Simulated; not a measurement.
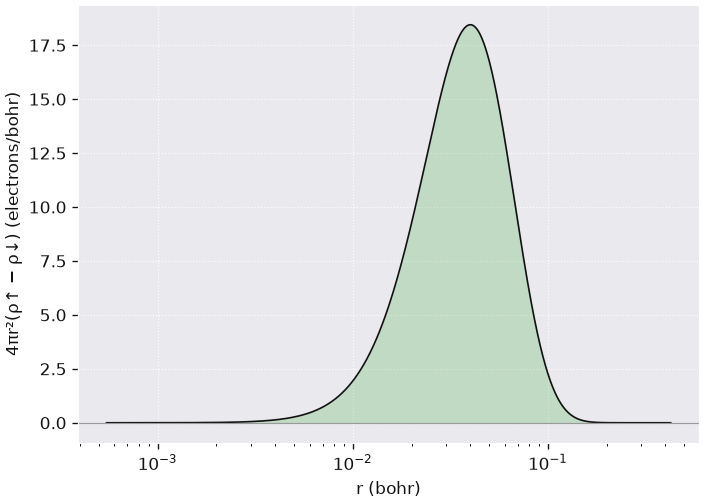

System: the U⁸⁷⁺ ion, configuration [He] 2s2 2p1 (high spin). Theory: scalar-relativistic Kohn-Sham, r2SCAN, spin-polarised, spherical densities, finite nucleus (computed with the in-house radial solver).

```
Z 92
configuration [He] 2s2 2p1 3s0 3p0 3d0
relativity scalar-relativistic
functional r2scan,r2scan
spin polarised
nucleus finite rms 5.8571 fm
c 137.035999084
```

The plot shows the radial spin density.

Read the plot.

Answer. The curve integrates to 1 unpaired electron, held by 2p (+1). Its largest value, 18.5 electrons/bohr, lies near r = 0.040 bohr. Regions of the opposite sign are negligible.

The run behind this took 0.1 s (wall time) on one thread (processor not recorded).
